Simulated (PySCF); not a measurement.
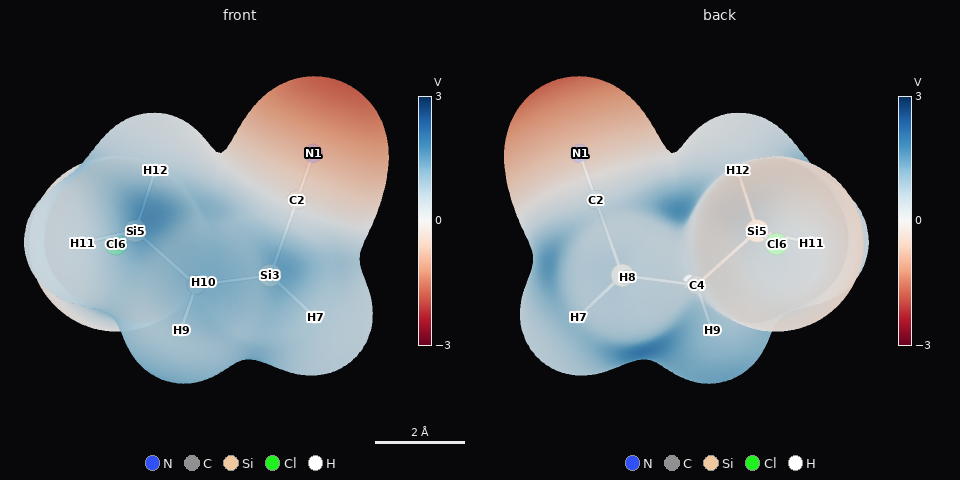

*C$_{2}$H$_{6}$ClNSi$_{2}$ (SMILES N#C[SiH2]C[SiH2]Cl). The molecular electrostatic potential painted on the density surface at 0.002 e/bohr³, seen from the front and from behind; the colour scale runs from red (negative) to blue (positive).*

Geometry: GFN2-xTB.

Level of theory: PySCF 2.14.0, PBE0/pcSseg-1, SCF density, gas phase, non-relativistic.

```xyz
12

N    -2.4360    1.9328    0.8063
C    -1.9996    0.9040    0.5539
Si   -1.2807   -0.7699    0.1325
C     0.3180   -0.4259   -0.8400
Si    1.6721    0.5420    0.0857
Cl    2.2968   -0.5769    1.6451
H    -2.2795   -1.4493   -0.6992
H    -1.0501   -1.4649    1.3984
H     0.7261   -1.3823   -1.1711
H     0.0655    0.1247   -1.7469
H     2.8184    0.7638   -0.7954
H     1.1503    1.8013    0.6047
```

**Describe the electrostatic potential map.**

The most negative region (about −1.7 V) lies over N1, the most positive (about +2.0 V) over Si3 and Si5. N1 is a likely acceptor of a hydrogen bond.

Time and hardware: the PBE0/pcSseg-1 NMR shielding run behind this (12 atoms in its input) took 14 s of wall time on one thread of AMD EPYC 9R45, with a peak memory of 0.72 GiB. The host was shared, so the time is rough.
